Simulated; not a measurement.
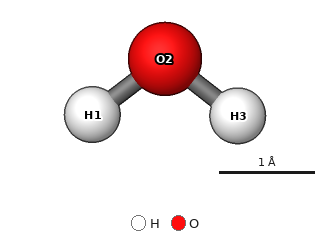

Figure 1. The structure as given in the input (ball-and-stick view, seen on its broad side; atoms are numbered from 1 in the order of the input). Bond lengths as drawn: H–O 0.97 Å.

**H$_{2}$O: geometry relaxation**

- system: H$_{2}$O
- method: RKS wB97X-V/def2-SVPD

Figures and captions count atoms from 1; the log counts them from 0 in places.

## Input
```yaml
crystal:
  periodic: [false, false, false]
  atoms:
    - { symbol: H, position_ang: [-0.004442, 0.0, -0.009228] }
    - { symbol: O, position_ang: [-0.003186, 0.0, 0.962675] }
    - { symbol: H, position_ang: [0.937628, 0.0, 1.206553] }
basis:
  gaussian: { orbitals: def2-SVPD }
hamiltonian:
  xc: { name: wB97X-V }
output:
  forces: true
relax:
  f_tol: 0.003
  max_steps: 120
```

Hardware: 1 thread of Intel Xeon @ 2.50GHz (Skylake/Cascade Lake), 16 GiB of memory available, shared host.

Run as:
```bash
dft run input.yaml --threads 1 --pin off --max-ram 2560MiB --backend cpu --events-out ev --progress --plain --runs-dir out
```

## Output
```
The last accepted step is kept in [file] (removed where the run ends without a failure and the disk answers)
Engine: dft, x86_64-unknown-linux-gnu
Functional definition: wB97X-V
  parameter omega = 0.3/bohr
  parameter cx = 0.167
  parameter cx1 = 0.603
  parameter cx2 = 1.194
  parameter css0 = 0.556
  parameter css1 = -0.257
  parameter cos0 = 1.219
  parameter cos1 = -1.850
  parameter b = 6.0
  parameter c = 0.01
  exchange = spin_sum(e_x_unif_sr(omega)*poly(b97_u_x, 1 - cx, cx1, cx2)) + cx*exact_x_sr(omega) + exact_x_lr(omega)
  correlation = spin_sum(e_c_pw_same_spin*poly(b97_u_same, css0, css1))
      + integral(e_c_pw_opposite_spin*poly(b97_u_opposite, cos0, cos1)) + vv10(b, c)
313 factors; their error is unknown
149 factors; integrals over basis functions are off by at most 7.5e-7 eV
mean field evaluation 1: about -2074.6643 eV, gradient 4.1e1 eV
mean field evaluation 2: about -2074.2743 eV, gradient 4.4e1 eV
mean field evaluation 4: about -2077.5652 eV, gradient 2.4e-1 eV
mean field evaluation 8: about -2077.5665 eV, gradient 1.2e-3 eV
mean field -2077.56652444 eV, -76.3491615480 hartree, gradient 2.7e-5 eV, S^2 0.000000; 0 other end points of the search recorded, 0 dependent functions left out
the calculation of the forces begins
reference -2077.56652290 eV, -76.3491614915 hartree; 5, 5 occupied and 34, 34 virtual orbitals, 313 factors
relax step   1: F+E_penalty+E_count = -2077.56652444 eV  Δ(F+E_penalty+E_count) = +0.000e0 eV  max|allowed force component| = 4.778e-1 eV/Å  Δτ_max = 0.0000 Å  (23 SCF iters, accepted)
these checks for a lower state are left out or cut short: starts, cluster_reference, orbital_swaps, neighbouring_geometries, increment
313 factors; their error is unknown
149 factors; integrals over basis functions are off by at most 7.4e-7 eV
mean field evaluation 16: about -2077.5706 eV, gradient 1.3e-1 eV
mean field -2077.57065486 eV, -76.3493133383 hartree, gradient 8.4e-6 eV, S^2 0.000000; 0 other end points of the search recorded, 0 dependent functions left out
the calculation of the forces begins
reference -2077.57065333 eV, -76.3493132818 hartree; 5, 5 occupied and 34, 34 virtual orbitals, 313 factors
relax step   2: F+E_penalty+E_count = -2077.57065486 eV  Δ(F+E_penalty+E_count) = -4.130e-3 eV  max|allowed force component| = 1.453e-1 eV/Å  Δτ_max = 0.0052 Å  (29 SCF iters, accepted)
these checks for a lower state are left out or cut short: starts, cluster_reference, orbital_swaps, neighbouring_geometries, increment
313 factors; their error is unknown
149 factors; integrals over basis functions are off by at most 7.4e-7 eV
mean field -2077.57100312 eV, -76.3493261364 hartree, gradient 8.3e-6 eV, S^2 0.000000; 0 other end points of the search recorded, 0 dependent functions left out
the calculation of the forces begins
reference -2077.57100158 eV, -76.3493260799 hartree; 5, 5 occupied and 34, 34 virtual orbitals, 313 factors
relax step   3: F+E_penalty+E_count = -2077.57100312 eV  Δ(F+E_penalty+E_count) = -3.483e-4 eV  max|allowed force component| = 2.144e-2 eV/Å  Δτ_max = 0.0021 Å  (29 SCF iters, accepted)
these checks for a lower state are left out or cut short: starts, cluster_reference, orbital_swaps, neighbouring_geometries, increment
313 factors; their error is unknown
149 factors; integrals over basis functions are off by at most 7.4e-7 eV
mean field evaluation 32: about -2077.5711 eV, gradient 3.9e-5 eV
mean field -2077.57105115 eV, -76.3493279017 hartree, gradient 7.5e-6 eV, S^2 0.000000; 0 other end points of the search recorded, 0 dependent functions left out
the calculation of the forces begins
reference -2077.57104962 eV, -76.3493278452 hartree; 5, 5 occupied and 34, 34 virtual orbitals, 313 factors
relax step   4: F+E_penalty+E_count = -2077.57105115 eV  Δ(F+E_penalty+E_count) = -4.803e-5 eV  max|allowed force component| = 2.977e-4 eV/Å  Δτ_max = 0.0015 Å  (22 SCF iters, accepted)
```

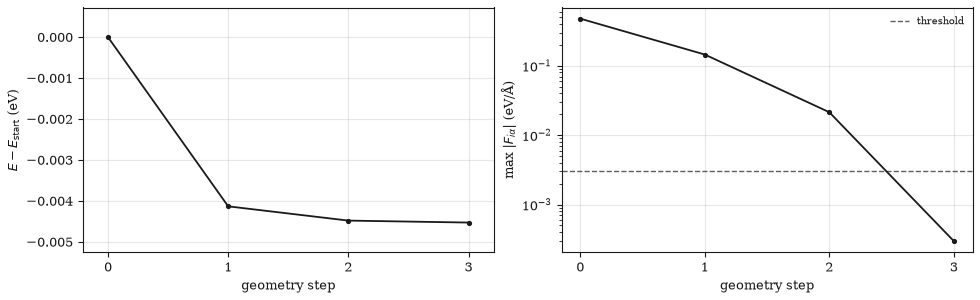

Figure 2. Progress of the relaxation, step by step (the first geometry is step 0 here and step 1 in the log). The energy falls by 0.005 eV in 3 geometry steps. Largest force component: 0.48 eV/Å at the start, 0.0003 eV/Å at the end. The atom that moves furthest after the best rigid fit is O2 (0.007 Å). By element the largest moves are O 0.007 Å, H 0.005 Å. Distances before and after: H1–O2 0.972 → 0.963 Å. (Atoms are counted from 1 in the order of the input.)

```
313 factors; their error is unknown
149 factors; integrals over basis functions are off by at most 7.4e-7 eV
mean field -2077.57105115 eV, -76.3493279017 hartree, gradient 7.7e-6 eV, S^2 0.000000; 1 other end points of the search recorded, 0 dependent functions left out
the calculation of the forces begins
reference -2077.57104962 eV, -76.3493278452 hartree; 5, 5 occupied and 34, 34 virtual orbitals, 313 factors
Total energy: -2077.57104962 eV, -76.3493278452 hartree
Atom 0 at    -0.004706     0.000000    -0.004023 Å, force    -0.000034     0.000000     0.000264 eV/Å
Atom 1 at     0.002184    -0.000000     0.958514 Å, force     0.000298    -0.000000    -0.000231 eV/Å
Atom 2 at     0.932522     0.000000     1.205509 Å, force    -0.000264    -0.000000    -0.000033 eV/Å
Dipole moment:     0.313550    -0.000000    -0.242960 e Å
```

## Trajectory as extended XYZ (Å, eV, eV/Å), 4 frames, from step=1 to step=4
```
3
Properties=species:S:1:pos:R:3:forces:R:3 step=1 energy=-2077.56652
H    -0.0044    0.0000   -0.0092   -0.0214   0.0000   0.4658
O    -0.0032    0.0000    0.9627    0.4778   0.0000  -0.3702
H     0.9376    0.0000    1.2066   -0.4564   0.0000  -0.0955
3
Properties=species:S:1:pos:R:3:forces:R:3 step=2 energy=-2077.57065
H    -0.0028    0.0000   -0.0043   -0.0329   0.0000   0.1075
O    -0.0004    0.0000    0.9605    0.1453   0.0000  -0.1126
H     0.9333    0.0000    1.2038   -0.1123   0.0000   0.0051
3
Properties=species:S:1:pos:R:3:forces:R:3 step=3 energy=-2077.57100
H    -0.0034    0.0000   -0.0033   -0.0207   0.0000  -0.0055
O     0.0012    0.0000    0.9593    0.0206   0.0000  -0.0159
H     0.9322    0.0000    1.2040    0.0001   0.0000   0.0214
3
Properties=species:S:1:pos:R:3:forces:R:3 step=4 energy=-2077.57105
H    -0.0047    0.0000   -0.0040    0.0000   0.0000   0.0003
O     0.0022    0.0000    0.9585    0.0003   0.0000  -0.0002
H     0.9325    0.0000    1.2055   -0.0003   0.0000   0.0000
```

## Key numbers

| quantity | value |
| --- | --- |
| outcome | converged |
| total energy | −2077.5710 eV |
| mean-field energy | −2077.5710 eV |
| largest force (length of the vector) at the end | under 0.001 eV/Å |
| wall time | 5.3 s |
| peak memory | 0.12 GiB |
